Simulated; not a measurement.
**La2S3: a trial structure relaxed**

The task: take a trial cell of La2S3 to zero force and stress.

Computed with an electronic-structure code (DFT PBE, scalar-relativistic, plane waves, PAW, unless a step's input says otherwise).

## Step 1: The system as given

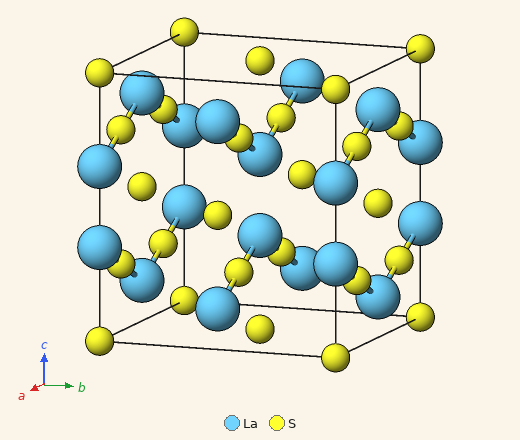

Start, viewed slightly off an axis; lanthanum blue, sulfur yellow. Atoms on the faces are drawn again on the opposite ones. The cell drawn here is the conventional one.

As a file:

```
CELL_PARAMETERS angstrom
0.00000 4.26922 4.61290
4.00116 0.00000 4.61290
4.00116 4.26922 0.00000
ATOMIC_POSITIONS crystal
La 0.34904 0.34904 0.65096
La 0.65096 0.65096 0.34904
S 0.00000 0.00000 0.00000
S 0.50000 0.00000 0.50000
S 0.00000 0.50000 0.00000
```

A structure generator made this guess: random cell by space group and Wyckoff sites (Fmmm, No. 69). Its size is a rough estimate.

## Step 2: A first look at the guess

The input, input.yaml:

```yaml
crystal:
  lattice:
    - [0.0, 4.26922341, 4.61289992]
    - [4.00115971, 0.0, 4.61289992]
    - [4.00115971, 4.26922341, 0.0]
  atoms:
    - { symbol: La, position: [0.34903753, 0.34903753, 0.65096247] }
    - { symbol: La, position: [0.65096247, 0.65096247, 0.34903753] }
    - { symbol: S, position: [0.0, 0.0, 0.0] }
    - { symbol: S, position: [0.5, 0.0, 0.5] }
    - { symbol: S, position: [0.0, 0.5, 0.0] }
basis:
  ecutwfc: 420
kpoints:
  mp_grid: { grid: [4, 4, 4] }
hamiltonian:
  xc: pbe
scf:
  occupations: { method: gaussian, width: 0.1 }
  lower_state_search: "off"
output:
  forces: true
  stress: true
  eigenvalues: true
```

Started as:

```console
> dft run input.yaml --threads 1 --pin off --max-ram 2560MiB --backend cpu --events-out ev --progress --plain --runs-dir out
```

Standard output, shortened:

```text
Warning: RAYON_NUM_THREADS=1 ignored (pool sized by the plan → 1); use --threads N
[...]
Pseudopotentials: kind: paw
Pseudopotential: La, paw, valence charge 11, recommended cutoff 420 eV (normal), La.paw
Pseudopotential: S, paw, valence charge 6, recommended cutoff 420 eV (normal), S.paw
Functional definition: PBE
[...]
Crystal: 5 atoms, lattice volume = 157.594 Å³
Basis set: ecut = 420 eV, 3085 PW (Γ), exchange–correlation on 90×90×80 points (8 copies of the dense FFT grid, shifted against one another)
Bands: 25, of which v1, the nominal top of the filled ones, is band 20 counted from 1 (19 counted from 0)
Symmetry: 8 space group operations
Space group: Fmmm (ITA 69), of the structure as read, at distance tolerance 5.4e-5 Å
[...]
SCF converged after 9 iterations
Free energy (F): -15202.005808 eV
[...]
E sigma→0 (E₀):  -15201.984544 eV
Entropy (-TS):   -0.042527 eV (-8.505 meV/atom)
Fermi energy:    7.000999 eV
[...]
--- Forces (eV/Å), atoms counted from 1 ---
  atom   1  La    -0.00000000    -0.00000000     3.86342758
  atom   2  La     0.00000000     0.00000000    -3.86342758
  atom   3  S      0.00000000     0.00000000    -0.00000000
  atom   4  S      0.00000000    -0.00000000     0.00000000
  atom   5  S      0.00000000     0.00000000     0.00000000
[...]
--- Stress (GPa, compression-positive) ---
       61.790208       0.000000      -0.000000
        0.000000      -3.546193      -0.000000
       -0.000000      -0.000000      20.947921
  P = ⅓ Tr σ = 26.3973 GPa (263.973 kbar)
--- Band table (eV; the first three rows and the last of 18) ---
[... band rows left out ...]
[...]
```

It took 4.2 s on 1 thread of Arm Neoverse V2, shared host; peak memory 0.41 GiB.

Read-out: pressure 26.4 GPa, largest force 3.86 eV/Å, gap on this mesh none (metal). A guess like this is first relaxed loosely on the coarse mesh.

(Continued in part 2 of 3.)
